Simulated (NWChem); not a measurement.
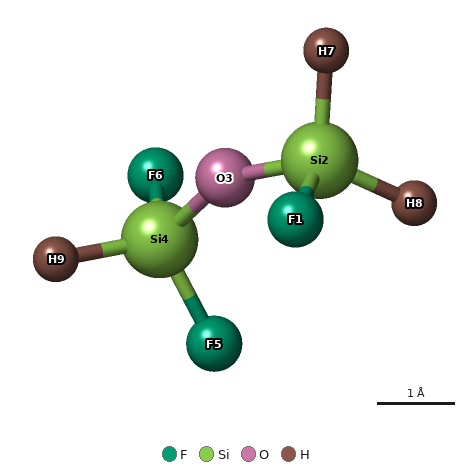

**Figure 1.** The input geometry (ball-and-stick view, seen at a tilt; atoms are numbered from 1 in the order of the input). Bond lengths as drawn: F–Si 1.58 to 1.59 Å, H–Si 1.46 to 1.48 Å and O–Si 1.61 to 1.63 Å.

# Energy and gradient calculation, with input and output: Si2H3OF3

The run: energy and gradient calculation of Si2H3OF3, SMILES F[SiH2]O[SiH](F)F. Method and program: B3LYP/6-31G*, RKS (NWChem 7.3.0).

The geometry comes from this level: PBE0-D4/def2-TZVP.

## The input
```python
from ase import Atoms
from ase.calculators.nwchem import NWChem

atoms = Atoms(['F', 'Si', 'O', 'Si', 'F', 'F', 'H', 'H', 'H'], positions=[
    [-0.304800, -2.387300, 0.791500],
    [0.768900, -1.391000, 0.172100],
    [0.203300, 0.127000, 0.315300],
    [-0.687900, 1.394200, -0.105800],
    [-1.497100, 1.065300, -1.423200],
    [0.272200, 2.602300, -0.438000],
    [2.007200, -1.501900, 0.965100],
    [0.940500, -1.738400, -1.252600],
    [-1.613900, 1.783400, 0.958500],
])

calc = NWChem(
    label='struct',
    theory='dft',
    memory='2200 mb',
    basis='6-31G*',
    dft={'xc': 'b3lyp', 'mult': '1', 'grid': 'fine', 'convergence': 'energy 1e-08', 'iterations': '100', 'mulliken': None},
)
atoms.calc = calc

forces = atoms.get_forces()
print("Total energy (eV):", round(atoms.get_potential_energy(), 6))
print("forces (eV/A):")
for s, f in zip(atoms.symbols, forces):
    print(f"{s:2s} {f[0]:10.5f} {f[1]:10.5f} {f[2]:10.5f}")
print("dipole (e A):", atoms.get_dipole_moment().round(4))
```

## File struct.nwi
```
title "struct"

permanent_dir struct

scratch_dir struct

start struct

geometry units angstrom nocenter noautosym noautoz
  F  -3.0480000000000002e-01 -2.3873000000000002e+00 7.9149999999999998e-01
  Si 7.6890000000000003e-01 -1.3910000000000000e+00 1.7210000000000000e-01
  O  2.0330000000000001e-01 1.2700000000000000e-01 3.1530000000000002e-01
  Si -6.8789999999999996e-01 1.3942000000000001e+00 -1.0580000000000001e-01
  F  -1.4971000000000001e+00 1.0652999999999999e+00 -1.4232000000000000e+00
  F  2.7220000000000000e-01 2.6023000000000001e+00 -4.3800000000000000e-01
  H  2.0072000000000001e+00 -1.5019000000000000e+00 9.6509999999999996e-01
  H  9.4050000000000000e-01 -1.7383999999999999e+00 -1.2525999999999999e+00
  H  -1.6138999999999999e+00 1.7834000000000001e+00 9.5850000000000002e-01
end

memory 2200 mb

basis noprint
   * library 6-31G*
end

dft
  xc b3lyp
  mult 1
  grid fine
  convergence energy 1e-08
  iterations 100
  mulliken
end

task dft gradient
```

Hardware: 1 thread of Intel Xeon @ 2.60GHz (Ice Lake), 24 GiB of memory available, shared host.

Launch command:
```bash
export ASE_NWCHEM_COMMAND="nwchem PREFIX.nwi > PREFIX.nwo"
python run.py
```

## Output
```
Total energy (eV): -26009.036712
forces (eV/A):
F    -0.39384   -0.39564    0.23037
Si    0.44927   -0.26452   -0.18337
O     0.18250    0.03461    0.21330
Si   -0.41570    0.21572    0.40145
F    -0.33681   -0.16434   -0.54111
F     0.41796    0.53649   -0.13154
H     0.07194    0.02072   -0.00859
H     0.05338    0.02103   -0.05595
H    -0.02859   -0.00406    0.07549
dipole (e A): [ 0.1331 -0.0521  0.1014]
```

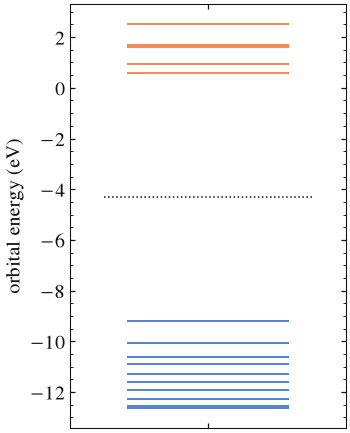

**Figure 2.** Orbital energies near the frontier; the dotted line parts filled from empty levels, and levels within 0.02 eV of each other stand side by side. Highest filled −9.22 eV, lowest empty 0.60 eV, 9.82 eV apart.

## Results in brief

- outcome: converged
- total energy: −955.814477 hartree
- basis functions: 104
- largest force: 0.693 eV/Å
- HOMO: −9.22 eV
- LUMO: 0.60 eV
- dipole moment: 0.84 D
- wall time: 32 s
- peak memory: 0.13 GiB
